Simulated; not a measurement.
# Band structure of alpha-Al₂Se₃ ferroelectric layer bilayer

Alpha-Al₂Se₃ ferroelectric layer bilayer, a = 3.736 Å in the plane. These bands were computed with PBE (a plane-wave cutoff of 420 eV and 12 × 12 × 1 k-points). Zero is the top of the valence band.

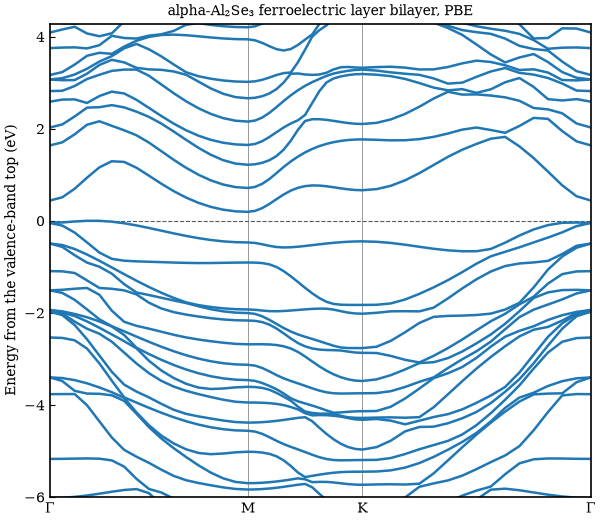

**Where on the path is the highest filled state?** Between Γ and M (about 19 % of the way from Γ).

**Where does the lowest empty state lie?** At M.

**Is the gap on this path direct, and how large is it?** Indirect, 0.19 eV; the smallest vertical gap is 0.49 eV.

Gaps from PBE tend to fall short of measured ones, often by a third or more. Spin–orbit coupling isn't included.

Cost of the run (SCF, bands and DOS, PBE-D4, Al2Se3, 10 atoms, k-mesh 12×12×1, cutoff 420 eV): 48 s of wall time on 4 threads of Intel Xeon Platinum 8375C at 2.90GHz (Ice Lake), shared host.
